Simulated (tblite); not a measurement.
Geometry relaxation of C₅H₁₀N₂SSi

System: C₅H₁₀N₂SSi, SMILES CCc1cc(S[SiH3])n[nH]1.
Method: GFN2-xTB geometry optimisation, gas phase (tblite 0.8.0).

It belongs to a series of runs on one base structure; here: H2 added to a C-C multiple bond.

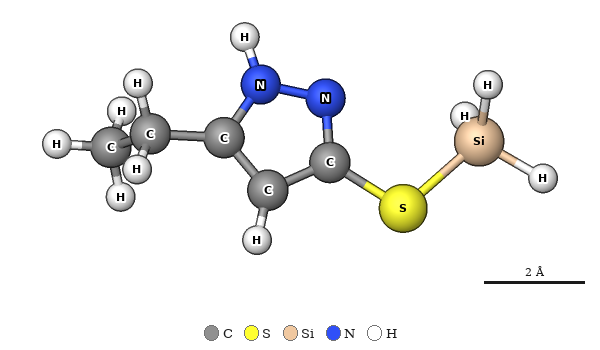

Figure 1. The input geometry (ball-and-stick view, seen at a tilt).

**Summary**

```tsv
quantity	value
outcome	converged
total energy	−725.3040 eV
hardware	1 CPU thread, shared host
wall time	1.8 s
peak memory	0.18 GiB
```

**The input**
```
{"job": {"kind": "relax", "xc": "GFN2-xTB", "basis": "xTB"}, "charge": 0, "multiplicity": 1}
C     -3.091000     0.494400    -0.740800
C     -2.375900    -0.738000    -0.255700
C     -0.912100    -0.486500    -0.041300
C      0.164600    -0.623300    -0.888600
C      1.272400    -0.221100    -0.106700
S      2.902700    -0.210500    -0.709100
Si     4.124600     0.523500     0.888200
N      0.928000     0.164500     1.118600
N     -0.405700    -0.012400     1.134600
H     -2.693600     0.843400    -1.690000
H     -3.020200     1.317400    -0.022100
H     -4.166100     0.276400    -0.884400
H     -2.830200    -1.082900     0.701700
H     -2.496300    -1.553400    -0.976000
H      0.155400    -0.976700    -1.899100
H      4.061000    -0.386000     2.080300
H      3.751800     1.916400     1.258100
H      5.533000     0.540500     0.421400
H     -0.912300     0.223500     1.991600
```

The first line tells a small driver script what to run in tblite; the rest is the geometry in Å.

Launch command:
```bash
OMP_NUM_THREADS=1 python <driver script> task.json out
```

**Log**
```
step      E/eV     max force
  0    -725.05811    1.212
  1    -725.13396    0.655
  2    -725.15858    0.331
  3    -725.16782    0.248
  4    -725.17298    0.211
  5    -725.17784    0.180
  6    -725.18312    0.235
  7    -725.18933    0.345
  8    -725.19533    0.324
  9    -725.19936    0.191
 10    -725.20205    0.146
 11    -725.20486    0.235
 12    -725.20844    0.286
 13    -725.21255    0.243
 14    -725.21585    0.125
 15    -725.21770    0.115
 16    -725.21910    0.116
 17    -725.22116    0.158
 18    -725.22421    0.175
 19    -725.22861    0.198
 20    -725.23458    0.195
 21    -725.24194    0.277
 22    -725.24995    0.310
 23    -725.25823    0.233
 24    -725.26614    0.214
 25    -725.27277    0.182
 26    -725.27768    0.173
 27    -725.28095    0.109
 28    -725.28350    0.130
 29    -725.28626    0.128
 30    -725.28914    0.174
 31    -725.29164    0.154
 32    -725.29345    0.084
 33    -725.29469    0.095
 34    -725.29564    0.075
 35    -725.29647    0.086
 36    -725.29717    0.078
 37    -725.29773    0.059
 38    -725.29826    0.057
 39    -725.29880    0.072
 40    -725.29948    0.067
 41    -725.30015    0.053
 42    -725.30070    0.050
 43    -725.30107    0.052
 44    -725.30134    0.049
 45    -725.30154    0.036
 46    -725.30169    0.029
 47    -725.30180    0.025
 48    -725.30188    0.025
 49    -725.30195    0.023
 50    -725.30200    0.026
 51    -725.30205    0.025
 52    -725.30212    0.027
 53    -725.30222    0.034
 54    -725.30234    0.033
 55    -725.30248    0.028
 56    -725.30262    0.031
 57    -725.30279    0.036
 58    -725.30300    0.053
 59    -725.30322    0.052
 60    -725.30340    0.032
 61    -725.30352    0.027
 62    -725.30362    0.023
 63    -725.30371    0.029
 64    -725.30378    0.021
 65    -725.30383    0.013
 66    -725.30387    0.013
 67    -725.30391    0.016
 68    -725.30395    0.014
 69    -725.30398    0.012
 70    -725.30399    0.009
```

**Trajectory as extended XYZ (Å, eV, eV/Å), 6 of the 71 frames kept, from step=0 to step=70**
```
19
Properties=species:S:1:pos:R:3:forces:R:3 step=0 energy=-725.05811
C    -3.0910    0.4944   -0.7408   -0.9320   0.5750  -0.1360
C    -2.3759   -0.7380   -0.2557    0.3520  -0.6580   0.7770
C    -0.9121   -0.4865   -0.0413    0.0210   0.1480   0.4260
C     0.1646   -0.6233   -0.8886   -0.0640   0.0500   0.4870
C     1.2724   -0.2211   -0.1067    0.1720   0.1830   0.0520
S     2.9027   -0.2105   -0.7091    0.3210  -0.0620  -0.2880
Si    4.1246    0.5235    0.8882    0.3970   0.2800   1.1100
N     0.9280    0.1645    1.1186   -0.4170  -0.4440  -0.9170
N    -0.4057   -0.0124    1.1346   -0.4530   0.1270   0.4250
H    -2.6936    0.8434   -1.6900    0.0720  -0.0430  -0.0110
H    -3.0202    1.3174   -0.0221    0.0580  -0.1810  -0.0970
H    -4.1661    0.2764   -0.8844    0.4930   0.0970   0.0480
H    -2.8302   -1.0829    0.7017    0.2680   0.2140  -0.4590
H    -2.4963   -1.5534   -0.9760    0.0810   0.1200   0.0160
H     0.1554   -0.9767   -1.8991    0.1410   0.0460   0.0770
H     4.0610   -0.3860    2.0803   -0.1290   0.3910  -0.6330
H     3.7518    1.9164    1.2581   -0.0210  -0.5560  -0.2050
H     5.5330    0.5405    0.4214   -0.5670  -0.1090  -0.1200
H    -0.9123    0.2235    1.9916    0.2060  -0.1790  -0.5520
19
Properties=species:S:1:pos:R:3:forces:R:3 step=14 energy=-725.21585
C    -3.0760    0.5046   -0.7288   -0.0830   0.0720  -0.0320
C    -2.3327   -0.7334   -0.2300   -0.0440  -0.0420   0.0580
C    -0.8829   -0.4737   -0.0288   -0.0370   0.0200   0.0750
C     0.1841   -0.6211   -0.8804    0.0110  -0.0460  -0.0250
C     1.3035   -0.2138   -0.1323    0.0320   0.0280  -0.0300
S     2.9337   -0.2063   -0.7340    0.0440   0.0120   0.0300
Si    4.0547    0.5319    0.9489   -0.0860  -0.0320  -0.0470
N     0.9563    0.1640    1.0873    0.0460  -0.0070  -0.0680
N    -0.3761    0.0043    1.1319    0.0530   0.0010   0.0330
H    -2.6643    0.8366   -1.6772    0.0390   0.0130  -0.0320
H    -3.0062    1.3255   -0.0193    0.0660  -0.0130   0.0420
H    -4.1285    0.2745   -0.8732   -0.0210  -0.0220  -0.0140
H    -2.7751   -1.0694    0.7094   -0.0250   0.0030   0.0790
H    -2.4478   -1.5370   -0.9575    0.0220  -0.0150  -0.0480
H     0.1943   -0.9807   -1.8864   -0.0260   0.0030  -0.0300
H     3.9289   -0.3837    2.0709   -0.0560  -0.0190  -0.0100
H     3.6277    1.8839    1.2679   -0.0570   0.0050  -0.0080
H     5.3702    0.4873    0.3296    0.1010   0.0360   0.0640
H    -0.8736    0.2158    1.9826    0.0180   0.0040  -0.0370
19
Properties=species:S:1:pos:R:3:forces:R:3 step=28 energy=-725.28350
C    -2.9971    0.5180   -0.6836    0.0000  -0.0720   0.0180
C    -2.2760   -0.7301   -0.1587    0.0100   0.0530   0.0210
C    -0.8153   -0.4730   -0.0091   -0.0130  -0.0240  -0.0210
C     0.1876   -0.6444   -0.9371   -0.0170  -0.0120  -0.0120
C     1.3599   -0.2278   -0.2848   -0.0100  -0.0350  -0.0340
S     2.9840   -0.2184   -0.8860   -0.0040   0.0080  -0.0190
Si    3.8342    0.5131    0.9570   -0.0330   0.0110   0.0000
N     1.1005    0.1752    0.9493   -0.0190  -0.0080  -0.0480
N    -0.2262    0.0272    1.1021   -0.0180  -0.0290  -0.0280
H    -2.5568    0.8267   -1.6307   -0.0430   0.0350   0.0880
H    -2.9209    1.3379    0.0312    0.0470  -0.0570  -0.0920
H    -4.0513    0.3016   -0.8420    0.0170   0.0040  -0.0130
H    -2.7207   -1.0345    0.7926    0.0850   0.0260   0.0100
H    -2.3974   -1.5532   -0.8699   -0.0430   0.1080   0.0580
H     0.0980   -1.0146   -1.9369    0.0440  -0.0050   0.0220
H     3.5375   -0.4541    1.9951    0.0460  -0.0800   0.0390
H     3.2560    1.8154    1.2239    0.0290   0.0940  -0.0170
H     5.2482    0.5646    0.5902   -0.0480   0.0100   0.0520
H    -0.6540    0.2797    1.9783   -0.0300  -0.0250  -0.0230
19
Properties=species:S:1:pos:R:3:forces:R:3 step=42 energy=-725.30070
C    -2.9813    0.5261   -0.6608   -0.0020  -0.0070   0.0060
C    -2.2615   -0.7169   -0.1327    0.0030  -0.0100   0.0000
C    -0.7940   -0.4892   -0.0420    0.0130  -0.0050  -0.0140
C     0.1986   -0.6702   -0.9794    0.0070   0.0060  -0.0330
C     1.3771   -0.2472   -0.3437    0.0030  -0.0160   0.0080
S     3.0082   -0.2083   -0.9170    0.0010   0.0060   0.0090
Si    3.7493    0.5205    0.9824    0.0160   0.0130   0.0390
N     1.1290    0.1624    0.8906    0.0050   0.0010   0.0100
N    -0.1937    0.0126    1.0598   -0.0070   0.0110   0.0080
H    -2.5476    0.8301   -1.6099   -0.0200   0.0250  -0.0020
H    -2.8950    1.3503    0.0432    0.0440   0.0220  -0.0110
H    -4.0366    0.3150   -0.8096   -0.0230  -0.0130  -0.0120
H    -2.6608   -0.9802    0.8490    0.0120  -0.0170   0.0250
H    -2.4375   -1.5527   -0.8109   -0.0260  -0.0070  -0.0090
H     0.1103   -1.0500   -1.9739   -0.0150  -0.0180  -0.0380
H     3.4746   -0.4935    1.9869   -0.0090   0.0290  -0.0120
H     3.1932    1.8431    1.2149   -0.0020  -0.0360   0.0000
H     5.1813    0.5963    0.6990    0.0030   0.0040  -0.0110
H    -0.6234    0.2610    1.9351   -0.0040   0.0130   0.0350
19
Properties=species:S:1:pos:R:3:forces:R:3 step=56 energy=-725.30262
C    -2.9816    0.5289   -0.6562   -0.0030   0.0050   0.0100
C    -2.2612   -0.7176   -0.1364   -0.0030  -0.0080   0.0070
C    -0.7922   -0.4942   -0.0544   -0.0060   0.0040  -0.0040
C     0.2022   -0.6753   -0.9904    0.0000   0.0030   0.0070
C     1.3796   -0.2551   -0.3476   -0.0030   0.0040   0.0030
S     3.0151   -0.2108   -0.9104   -0.0030   0.0000   0.0180
Si    3.7536    0.5239    0.9899   -0.0180  -0.0010  -0.0050
N     1.1272    0.1551    0.8857   -0.0050  -0.0110   0.0040
N    -0.1962    0.0066    1.0513    0.0010   0.0020  -0.0160
H    -2.5710    0.8209   -1.6197   -0.0170   0.0080   0.0060
H    -2.8634    1.3591    0.0362    0.0230   0.0170  -0.0060
H    -4.0438    0.3297   -0.7752    0.0050  -0.0070   0.0010
H    -2.6431   -0.9803    0.8530   -0.0300  -0.0040  -0.0050
H    -2.4560   -1.5510   -0.8128    0.0170  -0.0120   0.0030
H     0.1095   -1.0556   -1.9857    0.0170   0.0040   0.0090
H     3.4728   -0.4793    2.0018    0.0050  -0.0030  -0.0070
H     3.1844    1.8387    1.2249   -0.0030   0.0060  -0.0060
H     5.1838    0.6077    0.7012    0.0030  -0.0010   0.0000
H    -0.6296    0.2576    1.9257    0.0210  -0.0060  -0.0200
19
Properties=species:S:1:pos:R:3:forces:R:3 step=70 energy=-725.30399
C    -2.9780    0.5344   -0.6490    0.0000   0.0040   0.0020
C    -2.2597   -0.7196   -0.1439   -0.0010   0.0030   0.0000
C    -0.7900   -0.4986   -0.0623   -0.0020   0.0010  -0.0010
C     0.2068   -0.6811   -0.9956    0.0000   0.0010  -0.0010
C     1.3835   -0.2640   -0.3498    0.0020  -0.0020   0.0010
S     3.0212   -0.2234   -0.9031    0.0050   0.0010  -0.0070
Si    3.7413    0.5297    0.9965    0.0040   0.0000  -0.0050
N     1.1290    0.1462    0.8828   -0.0040  -0.0030   0.0010
N    -0.1950    0.0019    1.0440   -0.0050  -0.0020   0.0020
H    -2.6133    0.8044   -1.6368    0.0020  -0.0010   0.0020
H    -2.8034    1.3725    0.0220    0.0000   0.0070   0.0010
H    -4.0489    0.3570   -0.7099    0.0020  -0.0030   0.0000
H    -2.6441   -0.9886    0.8433    0.0010  -0.0020  -0.0020
H    -2.4559   -1.5485   -0.8255    0.0040   0.0030   0.0000
H     0.1193   -1.0583   -1.9922    0.0030  -0.0070   0.0010
H     3.4714   -0.4738    2.0107   -0.0050  -0.0010   0.0010
H     3.1609    1.8419    1.2180   -0.0010   0.0040  -0.0020
H     5.1723    0.6236    0.7135    0.0020   0.0020   0.0010
H    -0.6271    0.2537    1.9180   -0.0070  -0.0040   0.0040
```

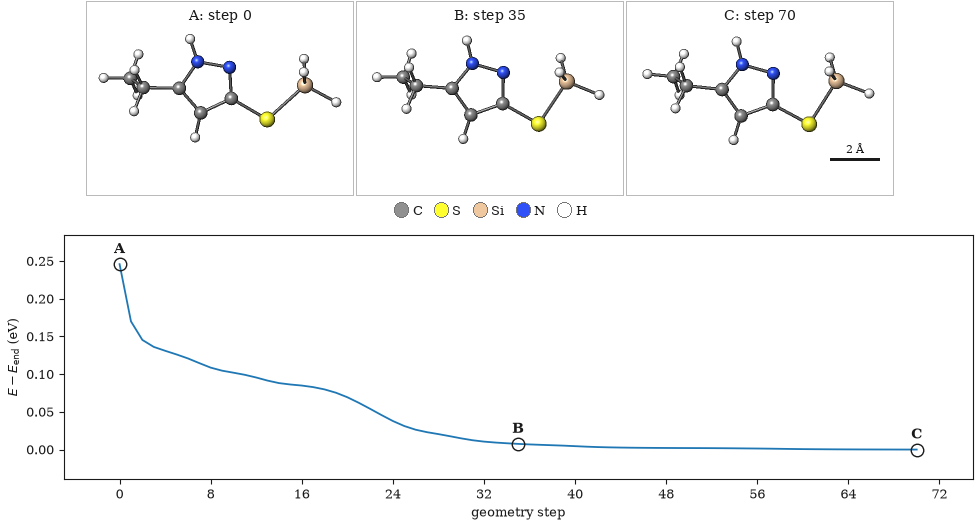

Figure 2. Frames of the relaxation (ball-and-stick view, seen at a tilt) above the curves, on which the letters mark them (steps are counted from 0).

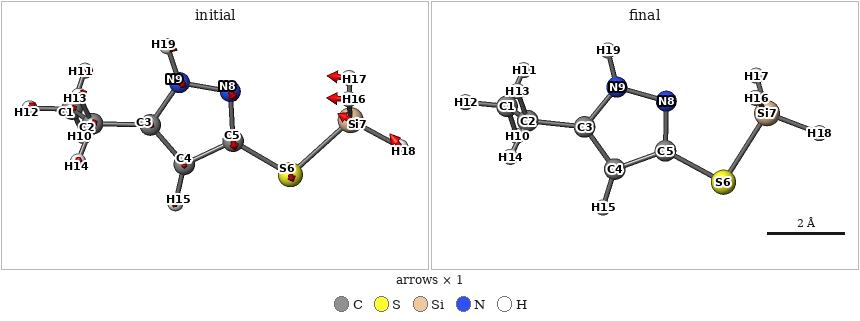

Figure 3. Before (left) and after (right) the relaxation, at one scale (ball-and-stick view, seen at a tilt). The red arrows give the displacements, at true length. The energy falls by 0.246 eV in 70 geometry steps. Largest force component: 1.1 eV/Å at the start, 0.007 eV/Å at the end. The largest moves after the best rigid fit, 0.60 Å, are those of H16 and H17. Largest moves by element: H 0.60 Å, Si 0.40 Å, N 0.31 Å, C 0.27 Å, S 0.23 Å. Among the contacts that change: Si7–H16 1.501 → 1.452 Å, Si7–H17 1.489 → 1.452 Å, S6–Si7 2.141 → 2.167 Å, C1–C2 1.505 → 1.531 Å. Among the angles that change: C5–S6–Si7 106.2° → 92.4°, S6–Si7–H18 108.1° → 100.3°, C4–C5–S6 123.0° → 130.8°. (Atoms are counted from 1 in the order of the input.)

Hardware: one thread of Intel Xeon at 2.5 GHz. The machine was shared with other jobs.
